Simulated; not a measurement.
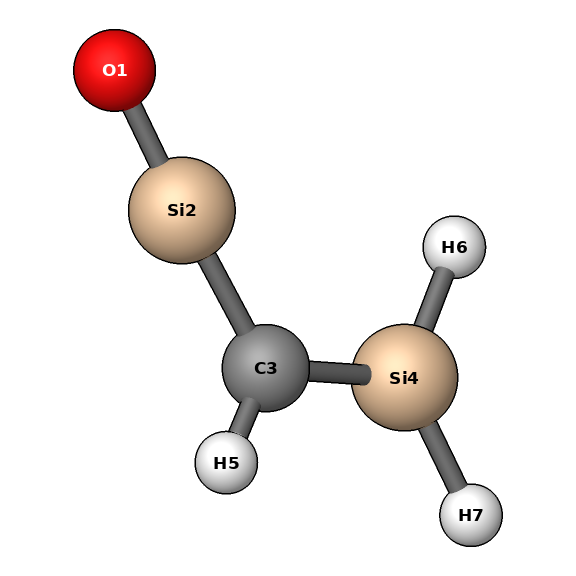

The questions are on Mulliken charges. The species has charge +1 and is a spin singlet. Computed geometry: PBE0-D4/def2-TZVP optimisation. No frequency run is at hand to confirm it as a minimum. Properties computed with RKS PBE0-D4/def2-TZVP.

Give the Mulliken charges atom by atom.

| atom | value (e) |
| --- | --- |
| O1 | −0.33 |
| Si2 | 0.81 |
| C3 | −0.34 |
| Si4 | 0.38 |
| H5 | 0.24 |
| H6 | 0.12 |
| H7 | 0.12 |

Mulliken values depend strongly on the basis set and can even reverse the polarity of a bond.

Run time: the PBE0-D4/def2-TZVP run behind this (7 atoms in its input) took 24 s (wall time) on 2 threads of Arm Neoverse V1. The host was shared, so the time is rough. The program was a development build.
